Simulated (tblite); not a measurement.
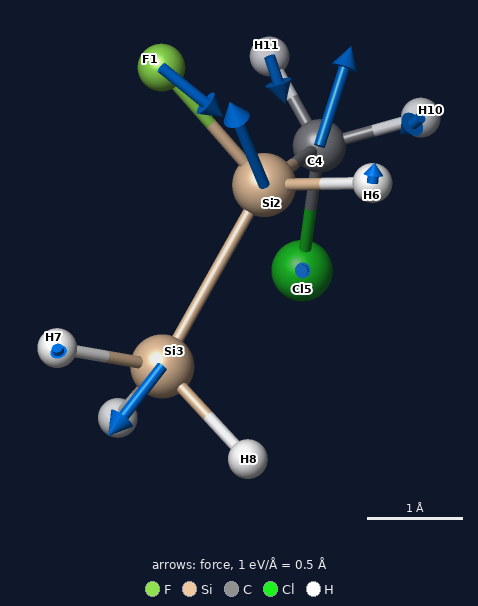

Starting geometry of CH6ClFSi2 with the computed forces as blue arrows. The picture is a ball-and-stick view, seen from a free direction.

The calculation used GFN2-xTB geometry optimisation, gas phase (tblite 0.8.0). 

### Is this structure relaxed? If not, where do the atoms go?

It isn't relaxed: the largest force vector, on a Si atom, is 2.41 eV/Å. The final displacements have little in common with the starting forces (cosine between the two patterns 0.16). Over 95 geometry steps the energy falls by 10.6 kcal/mol. The Cl atom moves most after the best rigid fit: 1.13 Å. Largest moves by element: Cl 1.13 Å, H 0.85 Å, F 0.30 Å, Si 0.15 Å, C 0.02 Å. Near-neighbour distances that change, for instance: Si–Si 2.196 → 2.308 Å, F–Si 1.706 → 1.625 Å, C–Si 1.853 → 1.915 Å, C–H 1.126 → 1.089 Å. Among the angles between lasting bonds that change: Si–Si–H 110.4° → 121.0°, F–Si–H 108.4° → 101.4°, Si–C–H 106.7° → 113.3°. Among other motions, groups turn about C–Si by about 45°, Si–Si by about 20°.

The GFN2-xTB geometry optimisation behind this (11 atoms in its input) took 0.85 s of wall time on one thread of Arm Neoverse N1, with a peak memory of 0.18 GiB. The host was shared with other jobs, which can slow a run.
